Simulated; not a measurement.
**Single-point calculation of AgPt$_{3}$**

The run: single-point calculation of AgPt$_{3}$ (Pm-3n, 8 atoms in the cell). Method and program: DFT PBE, scalar-relativistic, plane waves, PAW, no spin polarisation.

The structure was made by swapping elements on the sites of another compound; it need not be a known phase. It belongs to a series of runs on one base structure; here: A15 type (Pm-3n, No. 223). Figures and captions count atoms from 1; the log counts them from 0 in places.

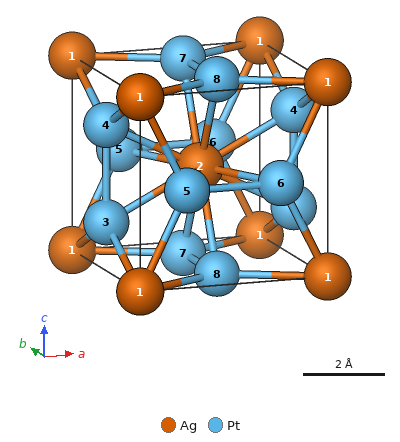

Fig. 1: The input geometry (ball-and-stick view of the cell of the calculation, seen slightly off an axis; atoms are numbered from 1 in the order of the input). Near neighbours in the crystal (not all of them lie inside the picture): Ag has 12 Pt at 2.76 Å; Pt has 4 Ag at 2.76 Å and 2 Pt at 2.47 Å.

Summary:

| quantity | value |
| --- | --- |
| outcome | converged |
| space group (tolerance 0.01 Å) | Pm-3n (223) |
| electrons treated | 146 |
| free energy | −90315.7052 eV |
| Fermi energy | 22.306 eV |
| gap on the k-point mesh | none (metallic) |
| pressure | 23.30 GPa |
| largest force (length of the vector) | under 0.001 eV/Å |
| hardware | 1 thread of Intel Xeon @ 2.90GHz (Ice Lake), 192 GiB of memory available, shared host |
| wall time | 6.5 s |
| peak memory | 0.47 GiB |

Spin–orbit coupling is left out, which matters for Pt. The cell is under a pressure of 23 GPa at this level, so it is not at its equilibrium volume.

Input:
```yaml
crystal:
  lattice:
    - [4.9447050208, 0.0, 0.0]
    - [0.0, 4.9447050208, 0.0]
    - [0.0, 0.0, 4.9447050208]
  atoms:
    - { symbol: Ag, position: [0.0, 0.0, 0.0] }
    - { symbol: Ag, position: [0.5, 0.5, 0.5] }
    - { symbol: Pt, position: [0.0, 0.5, 0.25] }
    - { symbol: Pt, position: [0.0, 0.5, 0.75] }
    - { symbol: Pt, position: [0.25, 0.0, 0.5] }
    - { symbol: Pt, position: [0.75, 0.0, 0.5] }
    - { symbol: Pt, position: [0.5, 0.75, 0.0] }
    - { symbol: Pt, position: [0.5, 0.25, 0.0] }
basis:
  ecutwfc: 420
kpoints:
  mp_grid: { grid: [4, 4, 4] }
hamiltonian:
  xc: pbe
scf:
  occupations: { method: gaussian, width: 0.1 }
  lower_state_search: "off"
output:
  forces: true
  stress: true
  eigenvalues: true
```

Launched with:
```bash
dft run input.yaml --threads 1 --pin off --max-ram 2560MiB --backend cpu --events-out ev --progress --plain --runs-dir out
```

What the program printed:
```
Engine: dft, x86_64-unknown-linux-gnu
Pseudopotentials: kind: paw
Pseudopotential: Ag, paw, valence charge 19, recommended cutoff 420 eV (normal), Ag.paw
Pseudopotential: Pt, paw, valence charge 18, recommended cutoff 420 eV (normal), Pt.paw
Functional definition: PBE
  parameter kappa = 0.804
  parameter beta = 0.06672455060314922
  exchange = pbe_x(kappa = kappa, mu = beta*pi^2/3)
  correlation = pbe_c(beta = beta)
Crystal: 8 atoms, lattice volume = 120.899 Å³
Basis set: ecut = 420 eV, 2373 PW (Γ), exchange–correlation on 72×72×72 points (8 copies of the dense FFT grid, shifted against one another)
Bands: 88, of which v1, the nominal top of the filled ones, is band 73 counted from 1 (72 counted from 0)
Symmetry: 48 space group operations
Space group: Pm-3n (ITA 223), of the structure as read, at distance tolerance 4.9e-5 Å
k-points: 10 of 64
Non-local potential: Ag, projectors of the file, l = 0: 3, l = 1: 2, l = 2: 2, l = 3: 1
Non-local potential: Pt, projectors of the file, l = 0: 3, l = 1: 2, l = 2: 2, l = 3: 1
PAW form: soft (Blöchl's): semilocal exchange-correlation on the pseudo side does not see the compensation charge
PAW one-centre angular grid: Ag, 590 points (default); XC on 64 Gauss nodes
PAW one-centre angular grid: Pt, 590 points (default); XC on 64 Gauss nodes
Initial density: superposition of atomic densities (neutral atoms: chi_scale 0, normalization atom), corrected by the library's trained network
Initial wavefunctions: pseudopotential atomic-orbital guess
Functional: x = pbe(κ = 0.804, μ = 0.2195149727645171), c = pbe(β = 0.06672455060314922)
SCF iter   1: F=—  HF=-90315.708496 eV  |F-HF|=—  |Δ(HF+E_count)|=         —  Δρ=7.92e-3  dr2=4.37e-2  ethr=1.77e-3  ⟨swp⟩=5.5  Hψ=2920  notcnv=0  defer=21
preconditioner: auto → Kerker (q_TF=auto, 2.815 Å⁻¹)  [metal: Δε(μ)=0.041 eV  Ē_g=9.549 eV  σ=0.100 eV  W_gap=0.22  n_scr=32 (ndim 8)  ℏωp=30.6 eV  f_vac=0.000  D(μ)=10.49/eV (n_scr^D=122)]
SCF iter   2: F=—  HF=-90315.708419 eV  |F-HF|=—  |Δ(HF+E_count)|=   7.74e-5  Δρ=4.13e-3  dr2=1.45e-2  ethr=2.99e-5  ⟨swp⟩=1.9  Hψ=1156  notcnv=0  defer=25
SCF iter   3: F=—  HF=-90315.705319 eV  |F-HF|=—  |Δ(HF+E_count)|=   3.10e-3  Δρ=5.41e-4  dr2=4.81e-4  ethr=9.93e-6  ⟨swp⟩=2.0  Hψ=1132  notcnv=0  defer=25
SCF iter   4: F=—  HF=-90315.705219 eV  |F-HF|=—  |Δ(HF+E_count)|=   9.95e-5  Δρ=1.55e-4  dr2=4.23e-5  ethr=3.29e-7  ⟨swp⟩=2.3  Hψ=1191  notcnv=0  defer=25
SCF iter   5: F=—  HF=-90315.705217 eV  |F-HF|=—  |Δ(HF+E_count)|=   2.68e-6  Δρ=4.32e-5  dr2=2.15e-6  ethr=2.90e-8  ⟨swp⟩=2.1  Hψ=1215  notcnv=0  defer=25
SCF iter   6: F=—  HF=-90315.705216 eV  |F-HF|=—  |Δ(HF+E_count)|=   1.98e-7  Δρ=1.17e-5  dr2=1.10e-7  ethr=1.47e-9  ⟨swp⟩=2.0  Hψ=1199  notcnv=0  defer=25
SCF iter   7: F=-90315.705216 eV  HF=-90315.705216 eV  |F-HF|=3.86e-9  |Δ(HF+E_count)|=   1.71e-8  Δρ=3.11e-6  dr2=1.04e-8  ethr=6.85e-11  ⟨swp⟩=7.6  Hψ=3083  notcnv=0
SCF 1 converged in 7 iterations: F = -90315.705216 eV  dr2 = 1.04e-8
  greatest PAW one-centre occupation: 1.000 electrons in one spin orbital (limit 2), on the Ag atom at site 1 (counted from 0), in its partial waves of l = 0
SCF converged after 7 iterations
Free energy (F): -90315.705216 eV
Harris-Foulkes:  -90315.705216 eV  (|F-HF|=3.86e-9)
Internal energy: -90315.651878 eV  (E = F + TS)
E sigma→0 (E₀):  -90315.678547 eV
Entropy (-TS):   -0.053338 eV (-6.667 meV/atom)
Fermi energy:    22.305815 eV
--- Per-component energies (eV) ---
  E_band       = -1128.833622
  E_kinetic    = 4902.003749
  E_local      = -12933.533810  (includes V_loc(G=0)·N_el)
  E_nonlocal   = 1365.005624
  E_hartree    = 5193.813662
  E_xc         = -1946.302359
  E_vxc        = -2294.858723  (∫ρ·V_xc dr)
  E_paw        = -64529.910229  (= ΣΔE_a)
  E_vpaw       = -2555.086205  (= ΣTr[D̂ρ^β])
  E_aug_tail   = 0.001805  (compensation charges beyond the density's cutoff)
  E_ewald      = -22366.730321
  E_smearing   = -0.053338  (= −TS)
  E_closure    = 0.000000  (closes the sum)
  Σ components = -90315.705216   (vs F -90315.705216, Δ=0.00e0)
--- Forces (eV/Å), atoms counted from 1 ---
  atom   1  Ag     0.00000000    -0.00000000    -0.00000000
  atom   2  Ag     0.00000000    -0.00000000     0.00000000
  atom   3  Pt    -0.00000000     0.00000000    -0.00000000
  atom   4  Pt    -0.00000000    -0.00000000     0.00000000
  atom   5  Pt    -0.00000000     0.00000000     0.00000000
  atom   6  Pt    -0.00000000    -0.00000000     0.00000000
  atom   7  Pt    -0.00000000    -0.00000000     0.00000000
  atom   8  Pt     0.00000000    -0.00000000     0.00000000
  max |Σ_I F_I| component: 5.64e-17 eV/Å
--- Stress (GPa, compression-positive) ---
       23.300534       0.000000       0.000000
        0.000000      23.300534       0.000000
        0.000000      -0.000000      23.300534
  P = ⅓ Tr σ = 23.3005 GPa (233.005 kbar)
--- Band table (eV; the first three rows and the last of 10) ---
  k-point 0: bands = ["-75.6926", "-75.6837", "-75.6837", "-75.6311", "-75.6311", "-75.6311", "-69.7522", "-69.7521", "-33.2371", "-33.2371", "-33.2371", "-33.2354", "-33.2354", "-33.2354", "-30.5107", "-30.5107", "-30.4616", "-29.9519", "-29.9519", "-29.9519", "-29.8365", "-29.8365", "-29.8365", "-29.8289", "-29.8289", "-29.8289", "-29.7954", "-29.7954", "-29.7954", "-29.6743", "-29.6743", "-29.6743", "12.6933", "14.9950", "14.9950", "16.5413", "16.5845", "16.5845", "16.5845", "16.8105", "16.8105", "16.8105", "16.8248", "17.1470", "17.1470", "17.6824", "17.6824", "17.6824", "17.7152", "17.7152", "17.7152", "17.7868", "17.7868", "18.0972", "19.1932", "19.1932", "19.1932", "19.8608", "19.8608", "19.8962", "19.8962", "19.8962", "20.8381", "20.8381", "20.8381", "21.6301", "21.6301", "22.1747", "22.1747", "22.1747", "22.3290", "22.3290", "22.3290", "24.6741", "24.6741", "25.0125", "25.0125", "25.0125", "26.8016", "29.6907", "29.6907", "30.1212", "31.3437", "31.3437", "31.3437", "31.4078", "31.4078", "31.4078"]
  k-point 1: bands = ["-75.6900", "-75.6847", "-75.6773", "-75.6392", "-75.6311", "-75.6311", "-69.7522", "-69.7521", "-33.2370", "-33.2370", "-33.2359", "-33.2358", "-33.2358", "-33.2347", "-30.5061", "-30.4875", "-30.3741", "-29.9485", "-29.9485", "-29.9358", "-29.8562", "-29.8489", "-29.8489", "-29.8240", "-29.8139", "-29.8139", "-29.8007", "-29.8007", "-29.8003", "-29.7970", "-29.6746", "-29.6746", "13.1849", "14.8828", "15.4135", "16.0201", "16.4203", "16.4203", "16.4705", "16.7999", "16.8571", "16.8958", "16.9382", "16.9382", "17.3268", "17.5265", "17.5265", "17.5949", "17.7871", "17.8755", "17.8755", "18.0938", "18.1748", "18.5101", "18.6901", "19.3190", "19.3190", "19.6168", "19.8390", "19.9399", "19.9399", "19.9806", "21.0012", "21.0012", "21.2414", "21.3263", "21.3679", "22.1151", "22.1151", "22.2284", "22.2284", "22.3161", "22.3551", "22.4569", "24.4752", "24.9115", "24.9115", "25.6478", "27.2745", "28.0029", "29.0910", "29.2716", "29.2716", "30.5802", "31.5811", "31.5811", "32.4306", "33.2631"]
  k-point 2: bands = ["-75.6870", "-75.6870", "-75.6587", "-75.6587", "-75.6311", "-75.6311", "-69.7521", "-69.7521", "-33.2370", "-33.2370", "-33.2361", "-33.2361", "-33.2344", "-33.2344", "-30.4954", "-30.4954", "-30.0926", "-30.0926", "-29.9452", "-29.9452", "-29.8957", "-29.8957", "-29.8521", "-29.8521", "-29.8141", "-29.8141", "-29.8122", "-29.8122", "-29.7997", "-29.7997", "-29.6750", "-29.6750", "14.3185", "14.3185", "15.5977", "15.5977", "16.3085", "16.3085", "16.4451", "16.4451", "16.8598", "16.8598", "17.0128", "17.0128", "17.5149", "17.5149", "17.6779", "17.6779", "17.7101", "17.7101", "18.0306", "18.0306", "19.2052", "19.2052", "19.4475", "19.4475", "19.4494", "19.4494", "19.5320", "19.5320", "19.5816", "19.5816", "20.8474", "20.8474", "21.1157", "21.1157", "21.1702", "21.1702", "21.9326", "21.9326", "22.5020", "22.5020", "22.7651", "22.7651", "24.4775", "24.4775", "24.7658", "24.7658", "26.8944", "26.8944", "28.3305", "28.3305", "31.7404", "31.7404", "31.9854", "31.9854", "33.0664", "33.0664"]
  k-point 9: bands = ["-75.6590", "-75.6590", "-75.6590", "-75.6590", "-75.6590", "-75.6590", "-69.7522", "-69.7522", "-33.2350", "-33.2350", "-33.2350", "-33.2350", "-33.2350", "-33.2350", "-30.0961", "-30.0961", "-30.0961", "-30.0961", "-30.0961", "-30.0961", "-29.9228", "-29.9228", "-29.8490", "-29.8490", "-29.8490", "-29.8490", "-29.8490", "-29.8490", "-29.8218", "-29.8218", "-29.8218", "-29.8218", "15.9885", "15.9885", "15.9885", "15.9885", "15.9885", "15.9885", "16.6476", "16.6476", "16.6476", "16.6476", "17.1449", "17.1449", "18.1459", "18.1459", "18.1459", "18.1459", "18.1459", "18.1459", "18.3782", "18.3782", "18.3782", "18.3782", "18.3782", "18.3782", "19.8389", "19.8389", "19.8389", "19.8389", "19.8389", "19.8389", "20.7451", "20.7451", "20.7451", "20.7451", "21.2788", "21.2788", "21.2788", "21.2788", "21.2788", "21.2788", "22.6564", "22.6564", "22.6564", "22.6564", "22.6564", "22.6564", "23.5728", "23.5728", "33.9214", "33.9214", "33.9214", "33.9214", "33.9214", "33.9214", "34.3213", "34.3213"]
```

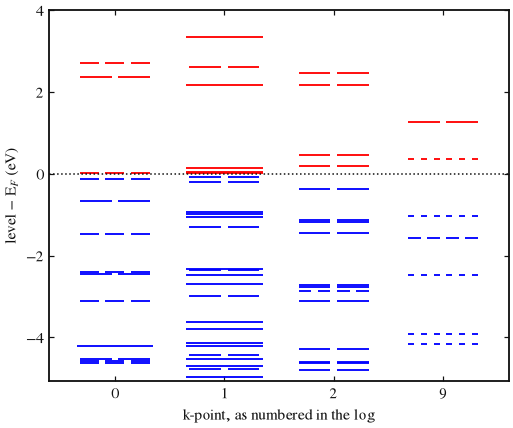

Fig. 2: Kohn–Sham levels near the Fermi level (dotted) at the few k-points that the log prints; levels within 0.02 eV of each other stand side by side. The system is metallic on the full mesh.
